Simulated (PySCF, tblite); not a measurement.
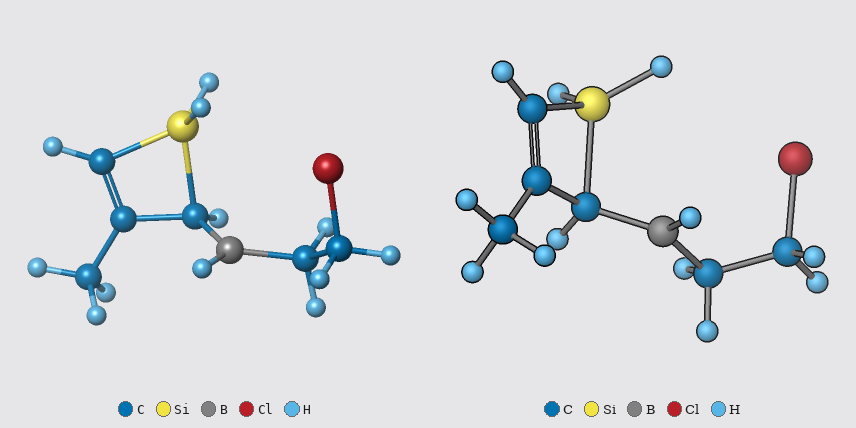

Both panels show the same species.

The geometry was computed by an optimisation with GFN2-xTB. A GFN2-xTB frequency run at this geometry shows a minimum.

Which formula does it have?

Answer. C₆H₁₂BClSi, 21 atoms: 6 carbon, 12 hydrogen, 1 boron, 1 chlorine and 1 silicon.

Name some functional groups or characteristic bonds that it holds.

Answer. Among them: alkene, C–Cl bond, Si–H bond, B–H bond.

The parts below concern this one geometry. Atoms keep their numbers from picture to picture.

Geometry

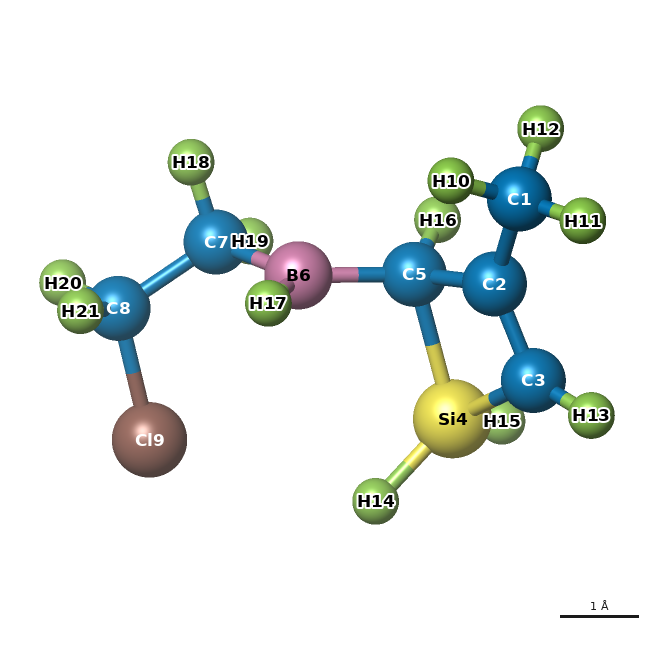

Numbered structure. A GFN2-xTB frequency run at this geometry shows a minimum.

Estimate the angles C2–C1–H12, C2–C3–H13, C2–C5–Si4, C3–C2–C5, Si4–C5–H16, C5–Si4–H14, B6–C7–C8, B6–C7–H19, C7–B6–H17, C7–C8–Cl9, C8–C7–H18, Cl9–C8–H21.

| angle | degrees |
| --- | --- |
| C2–C1–H12 | 110.2 |
| C2–C3–H13 | 126.9 |
| C2–C5–Si4 | 86.0 |
| C3–C2–C5 | 106.2 |
| Si4–C5–H16 | 111.1 |
| C5–Si4–H14 | 119.4 |
| B6–C7–C8 | 114.3 |
| B6–C7–H19 | 112.1 |
| C7–B6–H17 | 119.1 |
| C7–C8–Cl9 | 110.4 |
| C8–C7–H18 | 106.6 |
| Cl9–C8–H21 | 106.3 |

NMR shielding

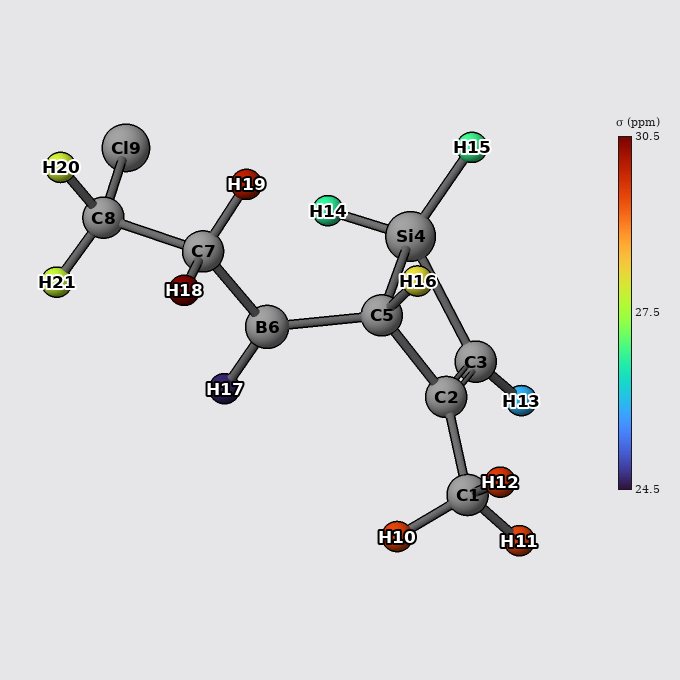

Atoms are coloured by their isotropic NMR shieldings (H only, the others grey). A GFN2-xTB frequency run at this geometry shows a minimum. Level of theory: GIAO PBE0/pcSseg-1 NMR shielding, non-relativistic, gas phase (PySCF 2.14.0).

Give the isotropic NMR shieldings of the H atoms atom by atom.

```csv
atom,σ (ppm)
H10,29.52
H11,29.50
H12,29.66
H13,25.91
H14,26.74
H15,26.83
H16,28.13
H17,24.68
H18,30.44
H19,29.98
H20,27.88
H21,27.77
```

Ring current

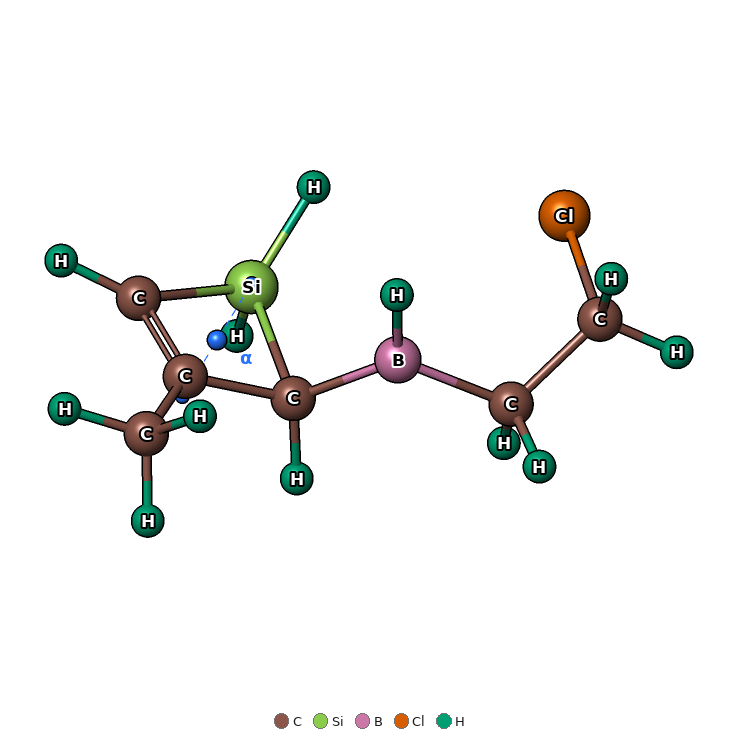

The small points mark where nucleus-independent chemical shifts (NICS) were computed: at the centre of each lettered ring and 1 Å above and below it. A GFN2-xTB frequency run at this geometry shows a minimum. Method: GIAO PBE0/pcSseg-1 NMR shielding, non-relativistic, gas phase (PySCF 2.14.0).

Give NICS(0), NICS(1) and the out-of-plane component NICS(1)zz for each ring (means of the two sides).

```json
{"ring": "α", "members": "C3Si", "NICS(0)": "−0.2", "NICS(1)": "−2.2", "NICS(1)zz": "3.1"}
```

Values in ppm.

Quadrupole coupling

A GFN2-xTB frequency run at this geometry shows a minimum. Electric field gradients from the ground-state density, PBE0/pcSseg-1 (PySCF 2.14.0), non-relativistic apart from any core potentials.

Give the largest field-gradient component, the quadrupole coupling constant and the asymmetry for 11B at B6 (Q = 40.59 mb), 35Cl at Cl9 (Q = −81.7 mb), 2H at H10 (Q = 2.86 mb), 2H at H11 (Q = 2.86 mb).

```csv
atom,V_zz (a.u.),e²qQ/h (MHz),η
B6,0.557,5.31,0.07
Cl9,3.765,−72.3,0.02
H10,0.310,0.208,0.02
H11,0.313,0.210,0.02
```

The geometry is semi-empirical. Around B, Si such bond lengths and angles can be off by a tenth of an ångström or more and by several degrees, and values that hang on the shape move with them.

Wall-clock, with 21 atoms in the input: PBE0/pcSseg-1 NMR shielding in PySCF, 93 s, on one thread of Arm Neoverse N1. The hosts were shared with other jobs, which can slow a run.
